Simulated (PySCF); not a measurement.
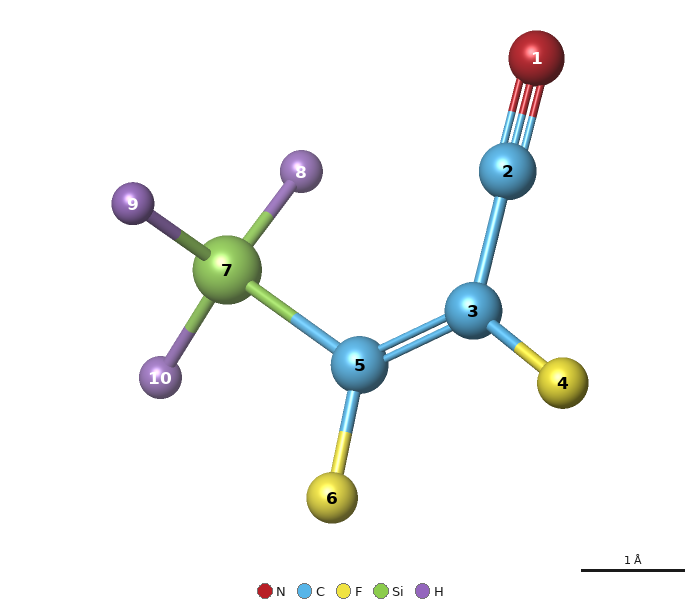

The view is orthographic, and the bar gives the scale. The computed structure is the end point of a GFN2-xTB optimisation. No frequency run is at hand to confirm it as a minimum.

Give an XYZ file in the frame of the picture: x to the right, y up, z towards the viewer, origin at the mean of the atomic positions.

```xyz
10
C3H3F2NSi
N    1.73   2.17   0.42
C    1.45   1.07   0.56
C    1.11  -0.29   0.76
F    1.98  -1.00   1.51
C    0.00  -0.82   0.23
F   -0.27  -2.12   0.46
Si  -1.29   0.11  -0.82
H   -0.57   1.07  -1.65
H   -2.21   0.75   0.11
H   -1.94  -0.94  -1.60
```

Timing: the TDDFT wB97X-D/def2-SVPD run behind this (10 atoms in its input) needed 30 s of wall time on one thread of Arm Neoverse V1, with a peak memory of 0.72 GiB. The host was shared with other jobs, which can slow a run.
